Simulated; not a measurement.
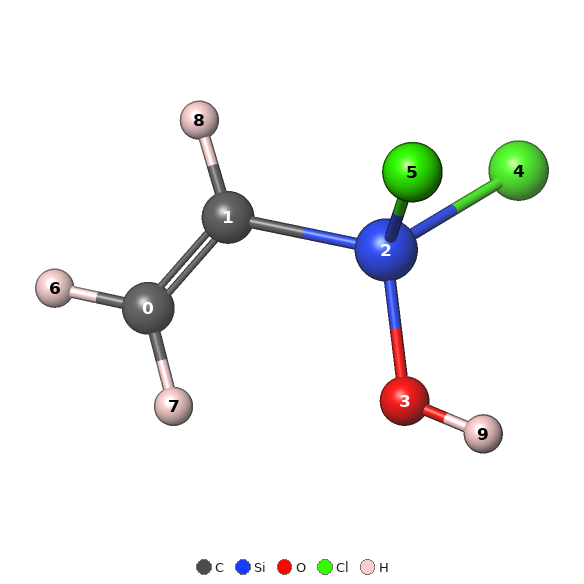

The structure as it stands in the input. Atoms are numbered from 0, in the order of the input.

The calculation was set up as follows.

```yaml
crystal:
  periodic: [false, false, false]
  atoms:
    - {symbol: C, position_ang: [0.155811, -1.128492, 1.359794]}
    - {symbol: C, position_ang: [-0.533007, -0.094006, 0.886824]}
    - {symbol: Si, position_ang: [-0.149456, 0.678934, -0.730395]}
    - {symbol: O, position_ang: [1.106919, -0.115405, -1.387211]}
    - {symbol: Cl, position_ang: [-1.774437, 0.607012, -1.976149]}
    - {symbol: Cl, position_ang: [0.297118, 2.665243, -0.500778]}
    - {symbol: H, position_ang: [-0.078422, -1.580424, 2.319151]}
    - {symbol: H, position_ang: [0.981099, -1.563774, 0.805635]}
    - {symbol: H, position_ang: [-1.353857, 0.315428, 1.470785]}
    - {symbol: H, position_ang: [1.431433, 0.164185, -2.244755]}
basis:
  gaussian: {orbitals: "6-31G*"}
hamiltonian: {xc: {name: revPBE}, dispersion: d3bj}
md: {timestep: 1 fs, n_steps: 30, ensemble: nvt_langevin, temperature: 300, initial_velocities: maxwell_boltzmann, friction: 0.01, seed: 219}
```

It was started with:

```sh
dft run in.yaml --threads 2 --pin off --events-out ev --progress --plain --max-ram 32768MiB --backend cpu
```

Output (its end):

```
mean field -37103.29687549 eV, -1363.5210106563 hartree, gradient 1.3e-5 eV, S^2 0.000000; 1 other end points of the search recorded, 0 dependent functions left out
the calculation of the forces begins
reference -37103.29691556 eV, -1363.5210121287 hartree; 36, 36 occupied and 74, 74 virtual orbitals, 1297 factors
md step    30: t =    30.00 fs  T =   261.9 K  F+E_penalty+E_count = -37103.98915752 eV  E_kin = 0.338591 eV  (30 SCF iters, 3 dispersion substeps)
Total energy: -37103.98919758 eV, -1363.5464530240 hartree
Atom 0 at     0.091440    -1.214377     1.449942 Å, force    -0.037925     0.581578    -1.350968 eV/Å
Atom 1 at    -0.440363    -0.035008     0.955436 Å, force     0.577052    -1.271481     1.635486 eV/Å
Atom 2 at    -0.133062     0.646911    -0.704566 Å, force     1.060484    -0.040683    -1.160303 eV/Å
Atom 3 at     1.092075    -0.326106    -1.468249 Å, force    -1.323315     1.166634     0.323080 eV/Å
Atom 4 at    -1.800657     0.664636    -2.001860 Å, force     0.309663    -0.102369     0.315935 eV/Å
Atom 5 at     0.308056     2.724809    -0.422446 Å, force     0.020260    -0.891706    -0.216584 eV/Å
Atom 6 at    -0.140573    -1.585052     2.461870 Å, force     0.159684     0.230933    -0.122080 eV/Å
Atom 7 at     0.767448    -1.867020     0.818227 Å, force    -0.791810     0.601625     0.553387 eV/Å
Atom 8 at    -0.966166     0.619722     1.674773 Å, force    -0.192899    -0.241727    -0.247907 eV/Å
Atom 9 at     0.901673    -0.341432    -2.436755 Å, force     0.218807    -0.032804     0.269956 eV/Å
Dipole moment:     0.029431    -0.437887     0.164756 e Å
```

The calculation finished and met its thresholds.

The calculation behind this (10 atoms in its input) needed 65 s (wall time) on 2 threads of AMD EPYC 7R13. The host was shared with other jobs. The program was a development build.
